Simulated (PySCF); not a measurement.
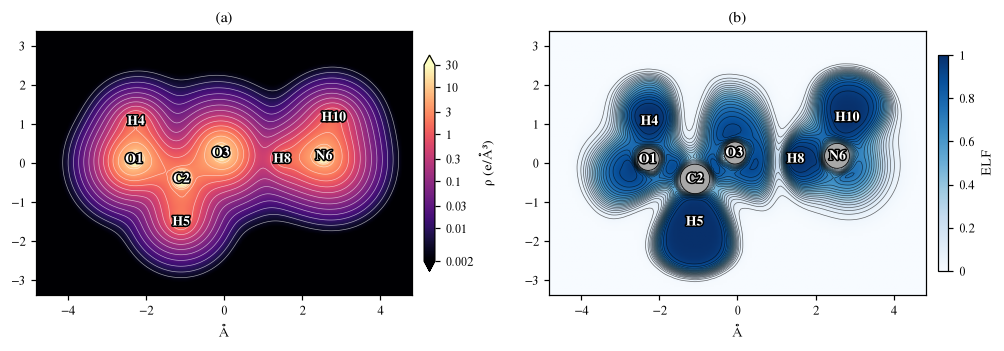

*CH2O2···NH4 (charge +1). (a) total electron density; (b) ELF on the plane of atoms O1, C2 and H5. Grey discs cover the atomic cores in the ELF map.*

Geometry: PBE0-D3(BJ)/def2-SVPD.

Level of theory: PySCF, wB97M-D3(BJ)/def2-TZVPD, SCF density, gas phase.

Input

```
{"job": {"kind": "inter", "xc": "wB97M-D3(BJ)", "basis": "def2-TZVPD", "pairs": false}, "charge": 1, "multiplicity": 1, "parts": [{"atoms": "0-4", "charge": 0, "multiplicity": 1}, {"atoms": "5-9", "charge": 1, "multiplicity": 1}]}
O      0.608758    -0.599147    -0.352060
C     -0.247185     0.304261     0.017216
O     -0.005139     1.498677     0.071912
H      1.466875    -0.202193    -0.579110
H     -1.223609    -0.138476     0.277358
N     -0.947586     3.859659     0.688413
H     -1.350896     3.913987     1.626876
H     -0.664881     2.848214     0.457724
H     -1.632910     4.201377     0.010129
H     -0.117600     4.457258     0.649743
```

Launched as:

```sh
OMP_NUM_THREADS=1 python cluster_run.py task.json out
```

Question: What do the fields say about this system?

Answer: The section cuts through O, C, H and N sites. O3···H8 (1.55 Å): the density falls to about 0.43 e/Å³ on the way; the ELF dips to about 0.20 between them; a closed-shell contact with the geometry of a hydrogen bond. C–O (1.22 Å): the density is about 3.3 e/Å³ at the midpoint; the ELF peaks at about 0.85 between the atoms; a short, multiple covalent bond. O–H (0.97 Å): the density is about 3.8 e/Å³ at the midpoint; the ELF climbs to about 1 towards the hydrogen, as it does in any bond to H (a covalent bond by its length). C–O (1.30 Å): ρ is about 2.8 e/Å³ halfway; the ELF peaks at about 0.90 between the atoms; a polar covalent bond. N–H (1.02 Å): ρ at the midpoint is about 2.9 e/Å³; the ELF climbs to about 1 towards the hydrogen (an ordinary covalent bond to hydrogen). The ELF also peaks beside O1 and O3, away from the bonds: lone-pair regions.

The PySCF run behind this (10 atoms in its input) took 39 s (wall time) on one thread of Intel Xeon 6975P-C, with a peak memory of 0.64 GiB. The host was shared, so the time is rough.
